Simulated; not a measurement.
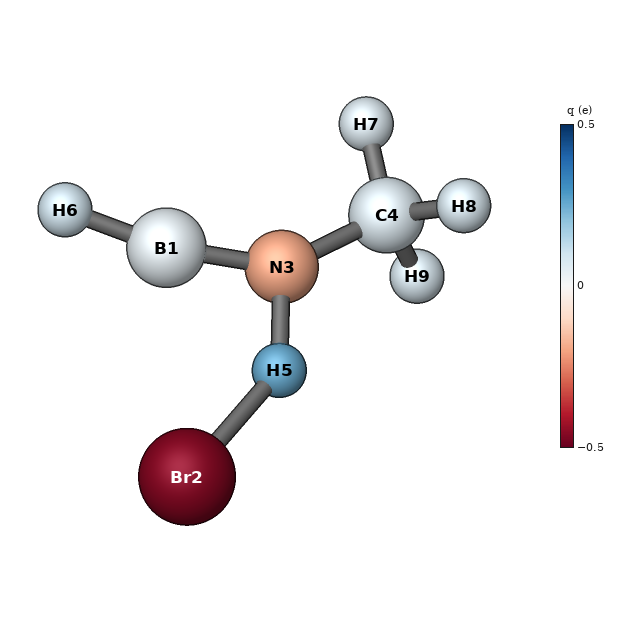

Atoms are coloured by their Mulliken charges. Geometry: start. Method: RKS PBE0-D4/def2-SVP.

### Which atom carries the highest charge (most positive or least negative)?

H5 (0.25 e).

### And the lowest?

Br2 (−0.46 e).

List the Mulliken charges.

| atom | value (e) |
| --- | --- |
| B1 | 0.04 |
| Br2 | −0.46 |
| N3 | −0.19 |
| C4 | 0.06 |
| H5 | 0.25 |
| H6 | 0.09 |
| H7 | 0.06 |
| H8 | 0.07 |
| H9 | 0.07 |

Mulliken values depend strongly on the basis set and can even reverse the polarity of a bond.

The PBE0-D4/def2-SVP run behind this (9 atoms in its input) needed 51 s (wall time) on 4 threads of Arm Neoverse V1. The host was shared, and the program was a development build.
